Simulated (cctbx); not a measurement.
# Structure factors of K₂WBr₆: free atoms against the crystal

K₂WBr₆, cubic, space group Fm3̄m (No. 225); a = 10.558 Å. Static structure factors of the conventional cell, from a density by PBE in GPAW (a 450 eV cutoff and 3 × 3 × 3 k-points), are set against those of free spherical atoms at the same places. The cell and the atoms were relaxed with PBE first. The right panel gives the relative changes of the structure factors for X-rays and for electrons, without the weakest reflections.

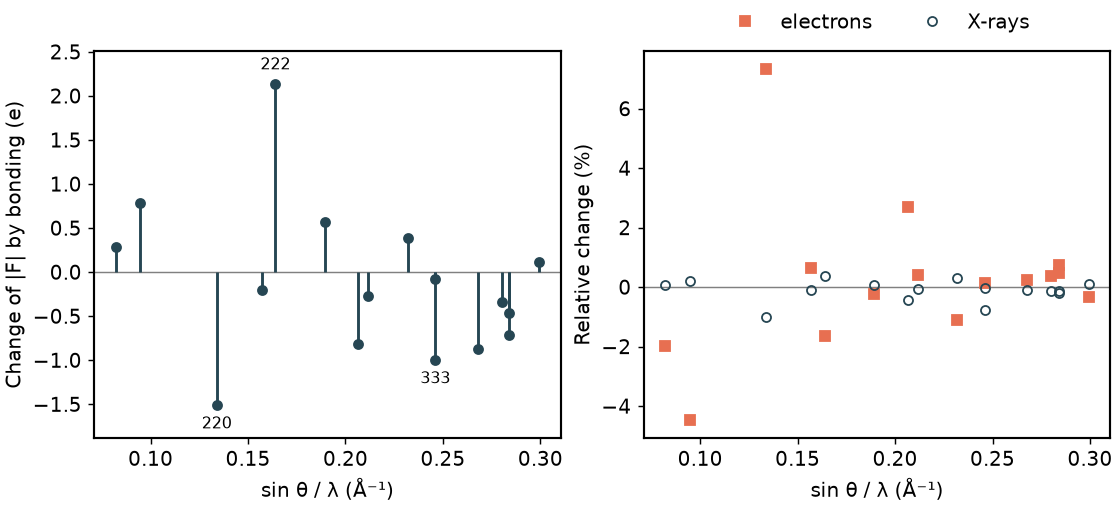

Among the reflections shown the largest change is on 222: |F| goes from 559.87 to 562.00 e, a change of +0.4 %. Electrons feel the nuclei and the electrons together, and at low angles the two nearly cancel, so the same change of density weighs more: for electrons the structure factor of 220 changes by 7.3 %, for X-rays by −1.0 %.

| reflection | d (Å) | free atoms (e) | crystal (e) | change (e) |
| --- | --- | --- | --- | --- |
| 111 | 6.096 | 330.14 | 330.43 | 0.285 |
| 200 | 5.279 | 408.42 | 409.20 | 0.780 |
| 220 | 3.733 | 151.44 | 149.94 | −1.510 |
| 311 | 3.183 | 248.75 | 248.54 | −0.207 |
| 222 | 3.048 | 559.87 | 562.00 | 2.135 |
| 400 | 2.639 | 1036.92 | 1037.49 | 0.568 |
| 331 | 2.422 | 184.47 | 183.65 | −0.820 |
| 420 | 2.361 | 352.82 | 352.55 | −0.267 |

Whether K₂WBr₆ takes this structure at room conditions isn't tested here.

Values given without a source come from calculations.

Measured cost of this study's runs, whether or not they are used above (K2WBr6), on shared hosts:

| program | run | level | atoms | k-mesh | cutoff | hardware | wall time |
| --- | --- | --- | --- | --- | --- | --- | --- |
| GPAW | SCF and density | PBE | 9 | 3×3×3 | 450 eV | 4 MPI ranks of Intel Xeon Platinum 8488C (Sapphire Rapids) | 30 s |
| cctbx | structure factors | – | – | – | – | 1 thread of Intel Xeon Platinum 8488C (Sapphire Rapids) | 0.33 s |

Each time is that of one step. Some steps read the files of earlier runs, which need not all be listed here.
